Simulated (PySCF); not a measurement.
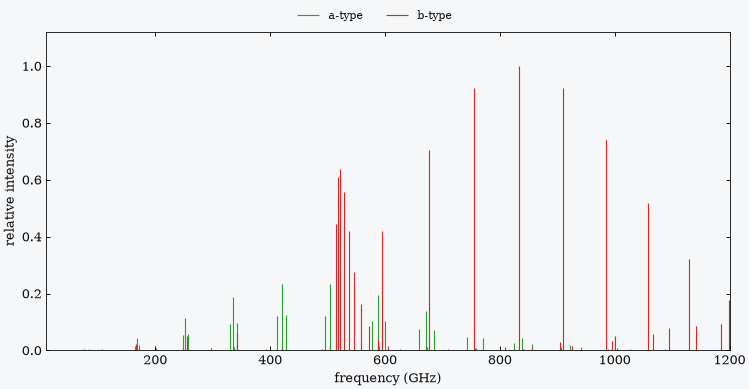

NHO, SMILES N=O. Simulated rotational absorption lines between 10 and 1200 GHz at 40 K: rigid rotor with the equilibrium constants and dipole of one optimised conformer (PBE0-D3(BJ)/def2-SVP, PySCF 2.14.0), commonest isotopes; no centrifugal distortion, hyperfine structure, internal rotation or nuclear-spin weights; lines within 1 MHz of each other are summed. Lines of different type are drawn apart.

What are the rotational constants, and what kind of rotor is it?

Answer. Rotational constants A, B, C = 554.7, 43.63, 40.45 GHz; Ray's κ = −0.99, a near-prolate asymmetric top.

Assign the strongest lines, as J(Ka,Kc).

Answer.
| GHz | upper | lower | type | relative intensity |
| --- | --- | --- | --- | --- |
| 833.13 | 4(1,4) | 3(0,3) | b | 1.00 |
| 909.35 | 5(1,5) | 4(0,4) | b | 0.92 |
| 755.38 | 3(1,3) | 2(0,2) | b | 0.92 |
| 984.06 | 6(1,6) | 5(0,5) | b | 0.74 |
| 676.06 | 2(1,2) | 1(0,1) | b | 0.71 |
| 522.27 | 3(1,2) | 3(0,3) | b | 0.64 |

Known limits of this run: coarse grid, loose stop and no frequency check, small forces are noise and the end may be a saddle.

The PBE0-D3(BJ)/def2-SVP geometry optimisation behind this (3 atoms in its input) took 2 s of wall time on one thread of Arm Neoverse V1, with a peak memory of 0.23 GiB. The host was shared with other jobs.
